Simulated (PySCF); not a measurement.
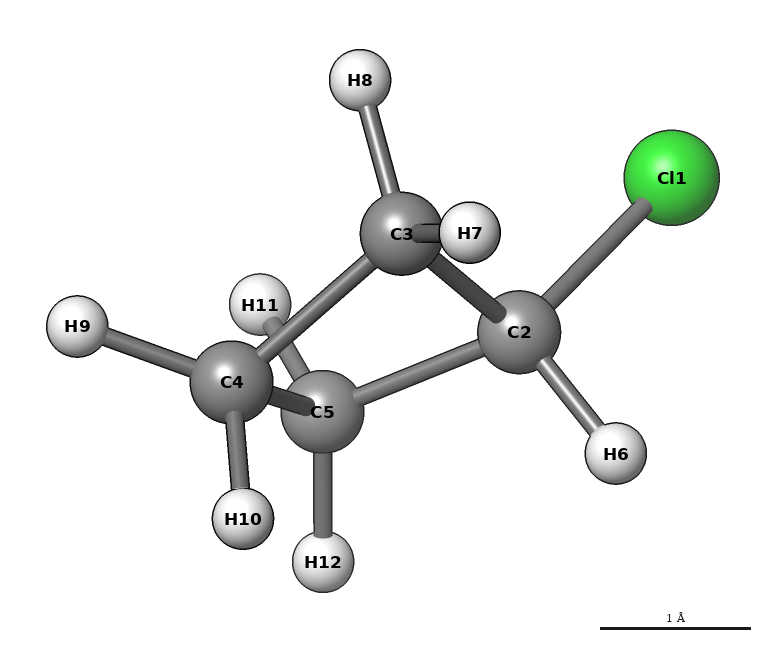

The atoms are numbered. The computed structure is the end point of a PBE0-D3(BJ)/def2-SVP optimisation. No frequency run is at hand to confirm it as a minimum.

Which atoms are bonded, and how long are the bonds?

| bond | length (Å) | order |
| --- | --- | --- |
| Cl1–C2 | 1.783 | single |
| C2–C3 | 1.531 | single |
| C2–C5 | 1.531 | single |
| C2–H6 | 1.099 | single |
| C3–C4 | 1.542 | single |
| C3–H7 | 1.100 | single |
| C3–H8 | 1.100 | single |
| C4–C5 | 1.543 | single |
| C4–H9 | 1.099 | single |
| C4–H10 | 1.100 | single |
| C5–H11 | 1.100 | single |
| C5–H12 | 1.100 | single |

Cost: the PBE0-D3(BJ)/def2-SVP geometry optimisation behind this (12 atoms in its input) needed 21 s of wall time on one thread of Arm Neoverse V2, with a peak memory of 0.45 GiB. The host was shared with other jobs.
